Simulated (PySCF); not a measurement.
# C2H− (SMILES [C-]#C) at BCCD(T)/STO-3G

What is the energy change on altering one bond length of C2H− at BCCD(T)/STO-3G? 

The results are computed with PySCF 2.14.0.

## (1) The structure to begin with

C2H− has 3 atoms, charge -1, and is taken as a singlet. SMILES: `[C-]#C`. The coordinates come from a PBE0-D4/def2-TZVPD relaxation.

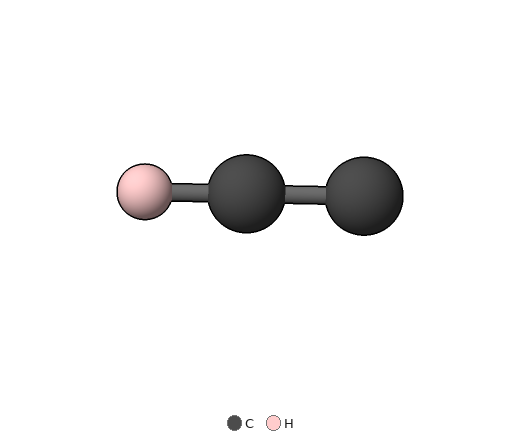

The structure, seen from a chosen angle (carbon dark grey, hydrogen pink).

## (2) A single-point energy at BCCD(T)/STO-3G

Input file job.py:

```python
from pyscf import gto, cc
from pyscf.cc.bccd import bccd_kernel_

mol = gto.M(
    atom='''
C      1.189961     1.693950     0.842062
C     -0.056314    -0.080124    -0.039495
H     -1.133647    -1.613826    -0.802567
''',
    verbose=3,
    basis='sto-3g',
    unit='bohr',
    max_memory=1860,
    charge=-1,
)

mf = mol.RHF()
mf.conv_tol = 1e-10
mf.kernel()
if not mf.converged:
    mf = mf.newton().run(mf.mo_coeff, mf.mo_occ)

mycc = cc.CCSD(mf, frozen=2).run()
mycc = bccd_kernel_(mycc, diis=True)
e_t = mycc.ccsd_t()
etot = mycc.e_tot + e_t
print('E = %.10f Eh' % etot)
```

Started as:

```
$ OMP_NUM_THREADS=1 python job.py
```

The log of the run:

```text
converged SCF energy = -75.060582643686
E(CCSD) = -75.21090139628444  E_corr = -0.150318752598487
BCCD loop starts.

******** <class 'pyscf.cc.ccsd.CCSD'> ********
CC2 = 0
CCSD nocc = 5, nmo = 9
frozen orbitals 2
max_cycle = 50
direct = 0
conv_tol = 1e-07
conv_tol_normt = 1e-05
diis_space = 6
diis_start_cycle = 0
diis_start_energy_diff = 1e+09
Init E_corr(CCSD) = -0.149339902750406
cycle = 1  E_corr(CCSD) = -0.154138002645987  dE = -0.0047980999  norm(t1,t2) = 0.0446659
cycle = 2  E_corr(CCSD) = -0.152470412891864  dE = 0.00166758975  norm(t1,t2) = 0.00700567
cycle = 3  E_corr(CCSD) = -0.152723464385549  dE = -0.000253051494  norm(t1,t2) = 0.00305911
cycle = 4  E_corr(CCSD) = -0.152620165675423  dE = 0.00010329871  norm(t1,t2) = 0.00136209
cycle = 5  E_corr(CCSD) = -0.152605141173464  dE = 1.5024502e-05  norm(t1,t2) = 0.000287764
cycle = 6  E_corr(CCSD) = -0.152601236225722  dE = 3.90494774e-06  norm(t1,t2) = 3.88365e-05
cycle = 7  E_corr(CCSD) = -0.152600062697506  dE = 1.17352822e-06  norm(t1,t2) = 1.12694e-05
cycle = 8  E_corr(CCSD) = -0.152599913552567  dE = 1.49144939e-07  norm(t1,t2) = 2.79027e-06
cycle = 9  E_corr(CCSD) = -0.152599809821487  dE = 1.03731081e-07  norm(t1,t2) = 1.04414e-06
cycle = 10  E_corr(CCSD) = -0.152599799129189  dE = 1.06922976e-08  norm(t1,t2) = 2.43922e-07
CCSD converged
E(CCSD) = -75.21037549115003  E_corr = -0.1525997991291891
BCC iter:    0  E:     -75.210375491150  dE:    5.259e-04  |t1|:    1.014e-02

******** <class 'pyscf.cc.ccsd.CCSD'> ********
CC2 = 0
CCSD nocc = 5, nmo = 9
frozen orbitals 2
max_cycle = 50
direct = 0
conv_tol = 1e-07
conv_tol_normt = 1e-05
diis_space = 6
diis_start_cycle = 0
diis_start_energy_diff = 1e+09
Init E_corr(CCSD) = -0.152040685581771
cycle = 1  E_corr(CCSD) = -0.15137305383595  dE = 0.000667631746  norm(t1,t2) = 0.0125127
cycle = 2  E_corr(CCSD) = -0.151750759453433  dE = -0.000377705617  norm(t1,t2) = 0.00166735
cycle = 3  E_corr(CCSD) = -0.151692181179625  dE = 5.85782738e-05  norm(t1,t2) = 0.000406002
cycle = 4  E_corr(CCSD) = -0.151696044839341  dE = -3.86365972e-06  norm(t1,t2) = 8.30687e-05
cycle = 5  E_corr(CCSD) = -0.151699100775159  dE = -3.05593582e-06  norm(t1,t2) = 1.95475e-05
cycle = 6  E_corr(CCSD) = -0.151700701412523  dE = -1.60063736e-06  norm(t1,t2) = 8.14195e-06
cycle = 7  E_corr(CCSD) = -0.151701207247986  dE = -5.05835463e-07  norm(t1,t2) = 1.89624e-06
cycle = 8  E_corr(CCSD) = -0.151701221319401  dE = -1.40714155e-08  norm(t1,t2) = 4.68049e-07
CCSD converged
E(CCSD) = -75.21050935694595  E_corr = -0.1517012213194014
BCC iter:    1  E:     -75.210509356946  dE:   -1.339e-04  |t1|:    1.308e-03

******** <class 'pyscf.cc.ccsd.CCSD'> ********
CC2 = 0
CCSD nocc = 5, nmo = 9
frozen orbitals 2
max_cycle = 50
direct = 0
conv_tol = 1e-07
conv_tol_normt = 1e-05
diis_space = 6
diis_start_cycle = 0
diis_start_energy_diff = 1e+09
Init E_corr(CCSD) = -0.151730983661205
cycle = 1  E_corr(CCSD) = -0.151818276668686  dE = -8.72930075e-05  norm(t1,t2) = 0.00143737
cycle = 2  E_corr(CCSD) = -0.151774814215455  dE = 4.34624532e-05  norm(t1,t2) = 0.000193082
cycle = 3  E_corr(CCSD) = -0.151781707575296  dE = -6.89335984e-06  norm(t1,t2) = 4.55323e-05
cycle = 4  E_corr(CCSD) = -0.151781270576111  dE = 4.36999185e-07  norm(t1,t2) = 8.82174e-06
cycle = 5  E_corr(CCSD) = -0.151780933712798  dE = 3.36863314e-07  norm(t1,t2) = 2.12524e-06
cycle = 6  E_corr(CCSD) = -0.151780752288067  dE = 1.8142473e-07  norm(t1,t2) = 8.90815e-07
cycle = 7  E_corr(CCSD) = -0.151780696875557  dE = 5.54125099e-08  norm(t1,t2) = 2.06443e-07
CCSD converged
E(CCSD) = -75.21049344551834  E_corr = -0.1517806968755573
BCC iter:    2  E:     -75.210493445518  dE:    1.591e-05  |t1|:    3.238e-06
CCSD(T) correction = -0.00301081903783159
E = -75.2135042646 Eh
```

It took 1.3 s on 1 thread of AMD EPYC 7R43 (Zen 3), shared host; peak memory 0.12 GiB.

## (3) The distorted shape at the same level

Input file job.py:

```python
from pyscf import gto, scf, cc
from pyscf.cc.bccd import bccd_kernel_

molecule = gto.Mole()
molecule.atom = 'C 0.914747 1.302196 0.647498; C 0.255247 0.363396 0.180998; H -0.599900 -0.854000 -0.424700'
molecule.charge = -1
molecule.basis = 'sto-3g'
molecule.verbose = 4
molecule.max_memory = 1860
molecule.build()

mf = scf.RHF(molecule)
mf.conv_tol = 1e-10
mf.kernel()
if not mf.converged:
    mf = mf.newton().run(mf.mo_coeff, mf.mo_occ)

mycc = cc.CCSD(mf, frozen=2).run()
mycc = bccd_kernel_(mycc, diis=True)
e_t = mycc.ccsd_t()
e_final = mycc.e_tot + e_t
print('E = %.10f Eh' % e_final)
```

Started as:

```
$ OMP_NUM_THREADS=1 python job.py
```

The log of the run:

```text
PySCF version 2.14.0

[INPUT] num. atoms = 3
[INPUT] num. electrons = 14
[INPUT] charge = -1
[INPUT] spin (= nelec alpha-beta = 2S) = 0
[INPUT] symmetry False subgroup None
[INPUT] Mole.unit = angstrom
[INPUT] Symbol           X                Y                Z      unit          X                Y                Z       unit  Magmom
[INPUT]  1 C      0.914747000000   1.302196000000   0.647498000000 AA    1.728621303268   2.460793800504   1.223593886204 Bohr   0.0
[INPUT]  2 C      0.255247000000   0.363396000000   0.180998000000 AA    0.482346924117   0.686718914762   0.342036649094 Bohr   0.0
[INPUT]  3 H     -0.599900000000  -0.854000000000  -0.424700000000 AA   -1.133646702127  -1.613826110379  -0.802566685103 Bohr   0.0

nuclear repulsion = 18.4744088635108
number of shells = 7
number of NR pGTOs = 33
number of NR cGTOs = 11
basis = sto-3g
ecp = {}

******** <class 'pyscf.scf.hf.RHF'> ********
method = RHF
initial guess = minao
damping factor = 0
level_shift factor = 0
DIIS = <class 'pyscf.scf.diis.CDIIS'>
diis_start_cycle = 1
diis_space = 8
diis_damp = 0
SCF conv_tol = 1e-10
SCF conv_tol_grad = None
SCF max_cycles = 50
direct_scf = True
direct_scf_tol = 1e-13
Set gradient conv threshold to 1e-05
Initial guess from minao.
init E= -74.9808795777734
  HOMO = -0.189393591711043  LUMO = 0.154734507738168  gap/eV = 9.36420
cycle= 1 E= -74.8848810089332  delta_E= 0.096  |g|= 0.322  |ddm|= 2.42
  HOMO = 0.122562272559257  LUMO = 0.54961098035109  gap/eV = 11.62059
cycle= 2 E= -74.9267924894812  delta_E= -0.0419  |g|= 0.206  |ddm|= 0.682
  HOMO = 0.0677646420628894  LUMO = 0.599981797562329  gap/eV = 14.48237
cycle= 3 E= -74.9399567197862  delta_E= -0.0132  |g|= 0.0774  |ddm|= 0.345
  HOMO = 0.0397526028229539  LUMO = 0.600802295403005  gap/eV = 15.26694
cycle= 4 E= -74.9425795501752  delta_E= -0.00262  |g|= 0.0199  |ddm|= 0.105
  HOMO = 0.0453225289711662  LUMO = 0.604094411992864  gap/eV = 15.20496
cycle= 5 E= -74.9431256836403  delta_E= -0.000546  |g|= 0.00508  |ddm|= 0.11
  HOMO = 0.0460908272838843  LUMO = 0.603655142914349  gap/eV = 15.17210
cycle= 6 E= -74.9431366000416  delta_E= -1.09e-05  |g|= 0.000496  |ddm|= 0.017
  HOMO = 0.046059196768551  LUMO = 0.603929633540787  gap/eV = 15.18043
cycle= 7 E= -74.9431367138052  delta_E= -1.14e-07  |g|= 3.25e-05  |ddm|= 0.000845
  HOMO = 0.046061101117459  LUMO = 0.603918981674305  gap/eV = 15.18009
cycle= 8 E= -74.9431367142623  delta_E= -4.57e-10  |g|= 3.31e-06  |ddm|= 9.78e-05
  HOMO = 0.046060511258765  LUMO = 0.603923080641801  gap/eV = 15.18021
cycle= 9 E= -74.9431367142705  delta_E= -8.19e-12  |g|= 3e-07  |ddm|= 1.27e-05
  HOMO = 0.0460605614939358  LUMO = 0.603922965591924  gap/eV = 15.18021
Extra cycle  E= -74.9431367142705  delta_E= -7.11e-14  |g|= 2.09e-07  |ddm|= 6.18e-07
converged SCF energy = -74.9431367142705

******** <class 'pyscf.cc.ccsd.CCSD'> ********
CC2 = 0
CCSD nocc = 5, nmo = 9
frozen orbitals 2
max_cycle = 50
direct = 0
conv_tol = 1e-07
conv_tol_normt = 1e-05
diis_space = 6
diis_start_cycle = 0
diis_start_energy_diff = 1e+09
Init t2, MP2 energy = -75.1096966995176  E_corr(MP2) -0.166559985247062
Init E_corr(CCSD) = -0.166559985247081
cycle = 1  E_corr(CCSD) = -0.168851811909662  dE = -0.00229182666  norm(t1,t2) = 0.0703737
cycle = 2  E_corr(CCSD) = -0.179626873449639  dE = -0.0107750615  norm(t1,t2) = 0.0338826
cycle = 3  E_corr(CCSD) = -0.183694182740256  dE = -0.00406730929  norm(t1,t2) = 0.0178201
cycle = 4  E_corr(CCSD) = -0.187024230550346  dE = -0.00333004781  norm(t1,t2) = 0.0089651
cycle = 5  E_corr(CCSD) = -0.18745683963169  dE = -0.000432609081  norm(t1,t2) = 0.00362685
cycle = 6  E_corr(CCSD) = -0.187336876771278  dE = 0.00011996286  norm(t1,t2) = 0.00124286
cycle = 7  E_corr(CCSD) = -0.187327048300272  dE = 9.82847101e-06  norm(t1,t2) = 0.000579646
cycle = 8  E_corr(CCSD) = -0.187302633487836  dE = 2.44148124e-05  norm(t1,t2) = 0.000134441
cycle = 9  E_corr(CCSD) = -0.187295615426815  dE = 7.01806102e-06  norm(t1,t2) = 5.20647e-05
cycle = 10  E_corr(CCSD) = -0.187297397856067  dE = -1.78242925e-06  norm(t1,t2) = 1.10595e-05
cycle = 11  E_corr(CCSD) = -0.187296659788894  dE = 7.38067173e-07  norm(t1,t2) = 3.7827e-06
cycle = 12  E_corr(CCSD) = -0.187296579915225  dE = 7.98736687e-08  norm(t1,t2) = 1.6861e-06
CCSD converged
E(CCSD) = -75.13043329418575  E_corr = -0.1872965799152254
BCCD loop starts.

******** <class 'pyscf.cc.ccsd.CCSD'> ********
CC2 = 0
CCSD nocc = 5, nmo = 9
frozen orbitals 2
max_cycle = 50
direct = 0
conv_tol = 1e-07
conv_tol_normt = 1e-05
diis_space = 6
diis_start_cycle = 0
diis_start_energy_diff = 1e+09
Init E_corr(CCSD) = -0.187454621622841
cycle = 1  E_corr(CCSD) = -0.195018210901426  dE = -0.00756358928  norm(t1,t2) = 0.0620836
cycle = 2  E_corr(CCSD) = -0.190967705089806  dE = 0.00405050581  norm(t1,t2) = 0.0205945
cycle = 3  E_corr(CCSD) = -0.19191315823518  dE = -0.000945453145  norm(t1,t2) = 0.01444
cycle = 4  E_corr(CCSD) = -0.191770395602386  dE = 0.000142762633  norm(t1,t2) = 0.00652729
cycle = 5  E_corr(CCSD) = -0.19165585943903  dE = 0.000114536163  norm(t1,t2) = 0.00204634
cycle = 6  E_corr(CCSD) = -0.191729022672788  dE = -7.31632338e-05  norm(t1,t2) = 0.000597743
cycle = 7  E_corr(CCSD) = -0.19174266162157  dE = -1.36389488e-05  norm(t1,t2) = 0.000192073
cycle = 8  E_corr(CCSD) = -0.191747782333595  dE = -5.12071202e-06  norm(t1,t2) = 5.73126e-05
cycle = 9  E_corr(CCSD) = -0.191749526296977  dE = -1.74396338e-06  norm(t1,t2) = 2.00731e-05
cycle = 10  E_corr(CCSD) = -0.191750282999483  dE = -7.56702505e-07  norm(t1,t2) = 3.50482e-06
cycle = 11  E_corr(CCSD) = -0.191750478099621  dE = -1.95100139e-07  norm(t1,t2) = 1.2874e-06
cycle = 12  E_corr(CCSD) = -0.191750572907675  dE = -9.48080531e-08  norm(t1,t2) = 6.27968e-07
CCSD converged
E(CCSD) = -75.12959946855791  E_corr = -0.1917505729076746
BCC iter:    0  E:     -75.129599468558  dE:    8.338e-04  |t1|:    4.777e-03

******** <class 'pyscf.cc.ccsd.CCSD'> ********
CC2 = 0
CCSD nocc = 5, nmo = 9
frozen orbitals 2
max_cycle = 50
direct = 0
conv_tol = 1e-07
conv_tol_normt = 1e-05
diis_space = 6
diis_start_cycle = 0
diis_start_energy_diff = 1e+09
Init E_corr(CCSD) = -0.191734193274656
cycle = 1  E_corr(CCSD) = -0.191757138200856  dE = -2.29449262e-05  norm(t1,t2) = 0.0070083
cycle = 2  E_corr(CCSD) = -0.191689432580632  dE = 6.77056202e-05  norm(t1,t2) = 0.0017486
cycle = 3  E_corr(CCSD) = -0.191740633007587  dE = -5.1200427e-05  norm(t1,t2) = 0.000915765
cycle = 4  E_corr(CCSD) = -0.191730446435643  dE = 1.01865719e-05  norm(t1,t2) = 0.00023548
cycle = 5  E_corr(CCSD) = -0.191741901014556  dE = -1.14545789e-05  norm(t1,t2) = 0.000153827
cycle = 6  E_corr(CCSD) = -0.191740858918838  dE = 1.04209572e-06  norm(t1,t2) = 3.37929e-05
cycle = 7  E_corr(CCSD) = -0.191740892960639  dE = -3.40418013e-08  norm(t1,t2) = 7.26453e-06
CCSD converged
E(CCSD) = -75.12960301985342  E_corr = -0.1917408929606392
BCC iter:    1  E:     -75.129603019853  dE:   -3.551e-06  |t1|:    1.741e-03

******** <class 'pyscf.cc.ccsd.CCSD'> ********
CC2 = 0
CCSD nocc = 5, nmo = 9
frozen orbitals 2
max_cycle = 50
direct = 0
conv_tol = 1e-07
conv_tol_normt = 1e-05
diis_space = 6
diis_start_cycle = 0
diis_start_energy_diff = 1e+09
Init E_corr(CCSD) = -0.191741373037284
cycle = 1  E_corr(CCSD) = -0.1917749001929  dE = -3.35271556e-05  norm(t1,t2) = 0.00199515
cycle = 2  E_corr(CCSD) = -0.191773752587491  dE = 1.14760541e-06  norm(t1,t2) = 0.000436195
cycle = 3  E_corr(CCSD) = -0.191764719430106  dE = 9.03315738e-06  norm(t1,t2) = 0.000198476
cycle = 4  E_corr(CCSD) = -0.191767236219448  dE = -2.51678934e-06  norm(t1,t2) = 3.86259e-05
cycle = 5  E_corr(CCSD) = -0.191764745178227  dE = 2.49104122e-06  norm(t1,t2) = 2.86811e-05
cycle = 6  E_corr(CCSD) = -0.191764680289373  dE = 6.48888539e-08  norm(t1,t2) = 7.77274e-06
CCSD converged
E(CCSD) = -75.12959746319135  E_corr = -0.1917646802893731
BCC iter:    2  E:     -75.129597463191  dE:    5.557e-06  |t1|:    2.859e-05

******** <class 'pyscf.cc.ccsd.CCSD'> ********
CC2 = 0
CCSD nocc = 5, nmo = 9
frozen orbitals 2
max_cycle = 50
direct = 0
conv_tol = 1e-07
conv_tol_normt = 1e-05
diis_space = 6
diis_start_cycle = 0
diis_start_energy_diff = 1e+09
Init E_corr(CCSD) = -0.191764661839005
cycle = 1  E_corr(CCSD) = -0.19176438552314  dE = 2.76315866e-07  norm(t1,t2) = 3.27242e-05
cycle = 2  E_corr(CCSD) = -0.191764488024743  dE = -1.02501603e-07  norm(t1,t2) = 6.96312e-06
cycle = 3  E_corr(CCSD) = -0.191764615069245  dE = -1.27044503e-07  norm(t1,t2) = 2.92804e-06
cycle = 4  E_corr(CCSD) = -0.191764570578116  dE = 4.44911299e-08  norm(t1,t2) = 4.78094e-07
CCSD converged
E(CCSD) = -75.12959769473495  E_corr = -0.1917645705781156
BCC iter:    3  E:     -75.129597694735  dE:   -2.315e-07  |t1|:    3.069e-06
CCSD(T) correction = -0.00522754305808476
E = -75.1348252378 Eh
```

Wall time 1.5 s (1 thread of AMD EPYC 7R43 (Zen 3), shared host); peak memory 0.1 GiB.

## (4) Outcome

At BCCD(T)/STO-3G, 2 core orbitals frozen:

| quantity | value |
| --- | --- |
| first shape: total energy | -75.21350 Eh |
| first shape: correlation energy (2 core orbitals frozen) | -152.9 mEh |
| first shape: (T) correction | -3.01 mEh |
| distorted shape: total energy | -75.13483 Eh |
| distorted shape: correlation energy (2 core orbitals frozen) | -191.7 mEh |
| distorted shape: (T) correction | -5.23 mEh |
| energy change with the C2–H3 bond stretched from 1.071 to 1.606 Å | 2.141 eV |

In words: One bond (distorted shape) is far stretched, which a spin-restricted single reference describes badly; perturbation theory on it can break down and give far too much correlation. With the C2–H3 bond stretched from 1.071 to 1.606 Å the energy rises by 2.14 eV (207 kJ/mol). The first shape isn't relaxed at this level, so the change isn't measured from a minimum. A restricted reference can't describe the breaking bond well at this length. The triples (first shape) make up 2.0 % of the correlation energy. The triples (distorted shape) make up 2.7 % of the correlation energy.
